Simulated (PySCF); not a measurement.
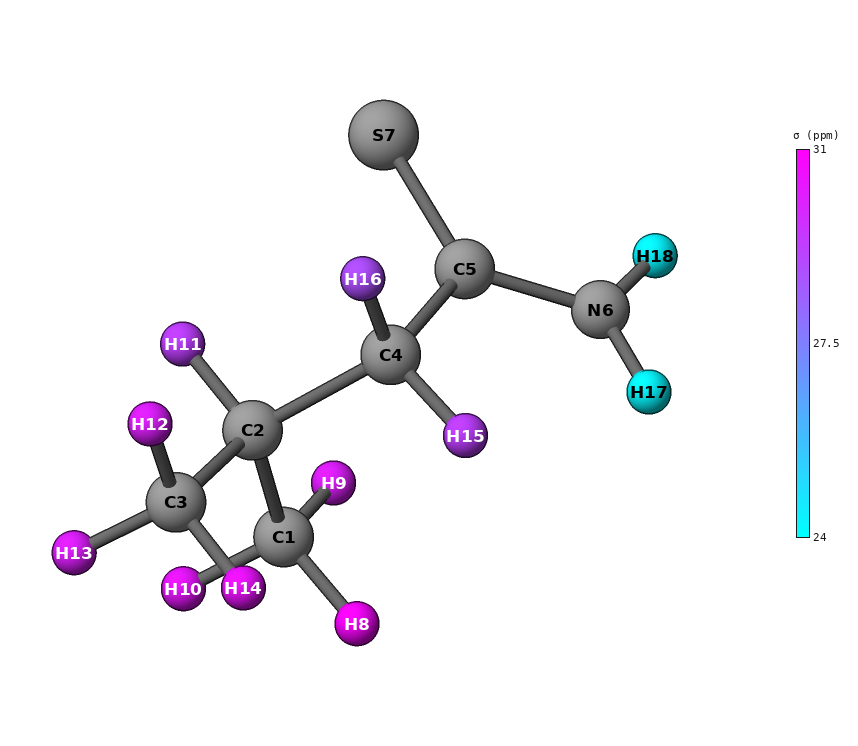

Atoms are coloured by their isotropic NMR shieldings (H only, the others grey). The geometry was computed by an optimisation with PBE0-D3(BJ)/def2-SVP. No frequency run is at hand to confirm it as a minimum. Method: GIAO PBE0/pcSseg-1 NMR shielding, non-relativistic, IEF-PCM acetonitrile (PySCF 2.14.0).

> Which H atom is the most shielded (lowest chemical shift)?

H8 (30.82 ppm).

> Which H atom is the least shielded (highest chemical shift)?

H17 (24.22 ppm).

> How wide is the range of H shifts?

6.60 ppm.

Give the isotropic NMR shieldings of the H atoms atom by atom.

| atom | σ (ppm) |
| --- | --- |
| H8 | 30.82 |
| H9 | 30.15 |
| H10 | 30.35 |
| H11 | 29.24 |
| H12 | 30.10 |
| H13 | 30.12 |
| H14 | 30.47 |
| H15 | 29.23 |
| H16 | 28.82 |
| H17 | 24.22 |
| H18 | 24.26 |

Timing: the PBE0/pcSseg-1 NMR shielding run behind this (18 atoms in its input) took 24 s of wall time on one thread of AMD EPYC 7B13, with a peak memory of 0.98 GiB. The host was shared with other jobs, which can slow a run.
